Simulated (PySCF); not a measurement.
**Atomic calculation, with input and output: Ga³⁺**

- system: Ga³⁺, configuration 1s2 2s2 2p6 3s2 3p6 3d10, multiplicity 1.
- method: unrestricted r2SCANh, x2c-QZVPPall plus 1 even-tempered diffuse shell per l, spin-free X2C-1e, Gaussian nucleus (PySCF)

Log (extracts):
```
damping factor = 0
level_shift factor = 0
DIIS = <class 'pyscf.scf.diis.CDIIS'>
diis_start_cycle = 1
diis_space = 10
diis_damp = 0
SCF conv_tol = 1e-09
SCF conv_tol_grad = None
number electrons alpha = 14  beta = 14
XC functionals = HYB_MGGA_XC_R2SCANH
    M. Bursch, H. Neugebauer, S. Ehlert, and S. Grimme.,  J. Chem. Phys. 156, 134105 (2022)
cycle= 1 E= -1941.72204667129  delta_E= -0.00697  |g|= 0.0772  |ddm|= 0.0727
cycle= 2 E= -1941.72144933311  delta_E= 0.000597  |g|= 0.117  |ddm|= 0.0304
cycle= 3 E= -1941.72271407509  delta_E= -0.00126  |g|= 0.00567  |ddm|= 0.0166
cycle= 4 E= -1941.72271752046  delta_E= -3.45e-06  |g|= 0.000105  |ddm|= 0.000913
cycle= 5 E= -1941.72271752157  delta_E= -1.11e-09  |g|= 8.11e-06  |ddm|= 1.96e-05
cycle= 6 E= -1941.72271752158  delta_E= -7.28e-12  |g|= 1.93e-08  |ddm|= 1.33e-06
converged SCF energy = -1941.72271752158  <S^2> = -1.0658141e-14  2S+1 = 1
```

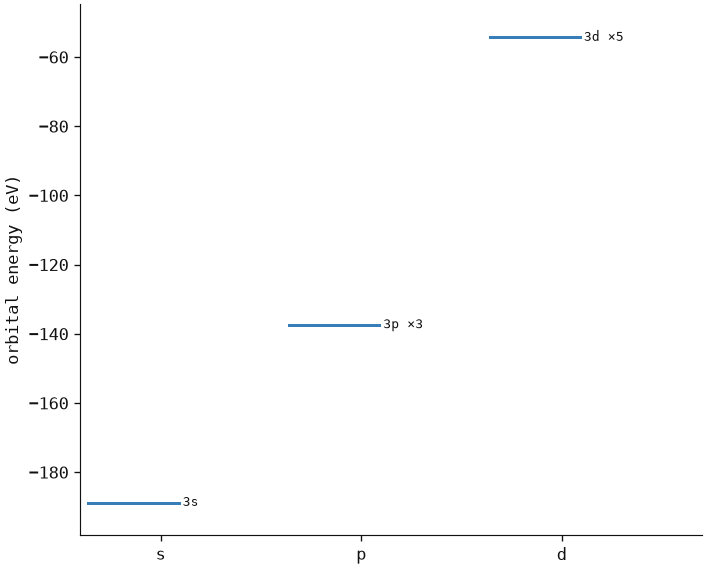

Figure 1. Orbital energies of the mean field, from the top down to −188.8 eV, by angular momentum; ×n counts the orbitals under one label. The highest filled orbital is 3d at −54.2 eV, the lowest empty one s at −34.9 eV.

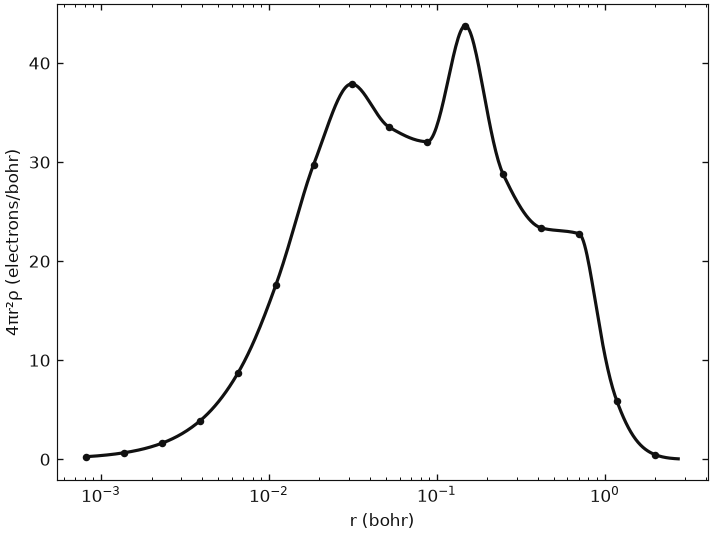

Figure 2. Spherically averaged radial density 4πr²ρ of the mean field; markers are the stored points, which are sparse, and the line is a monotone interpolation between them. The largest stored value is 43.8 electrons/bohr at r = 0.15 bohr. Root-mean-square radii of the shells: 1s 0.0561, 2p 0.211, 2s 0.236, 3s 0.700, 3p 0.736, 3d 0.884 bohr.

The input:
```python
from pyscf import gto, scf, dft, mp, cc
import basis_set_exchange as bse
mol = gto.M(atom="Ga 0 0 0", charge=3, spin=0, symmetry="D2h",
            basis=gto.basis.parse(bse.get_basis("x2c-QZVPPall", elements=["Ga"], fmt="nwchem", augment_diffuse=1)),
            nucmod="G")
mf = dft.UKS(mol, xc="HYB_MGGA_XC_R2SCANH").sfx2c1e()
mf.irrep_nelec = {'Ag': (5, 5), 'B1g': (1, 1), 'B2g': (1, 1), 'B3g': (1, 1), 'B1u': (2, 2), 'B2u': (2, 2), 'B3u': (2, 2)}
mf.kernel()
```

The script is an equivalent of what the driver set up; the driver started from orbitals of its own, so the log can be shorter than this script's would be, and it computed the properties (radii, ⟨L²⟩, response) afterwards. It held the occupations shell by shell, which the script's counts by irreducible representation don't always enforce.

Key numbers:

| quantity | value |
| --- | --- |
| outcome | converged |
| total energy | −1941.7227 hartree |
| static polarisability | 1.39 bohr³ |
| C₆ of the like pair | 3.04 hartree bohr⁶ |
| SCF iterations | 6 |
| hardware | 1 CPU thread, shared host |
| CPU time | 97 s (integrals apart) |
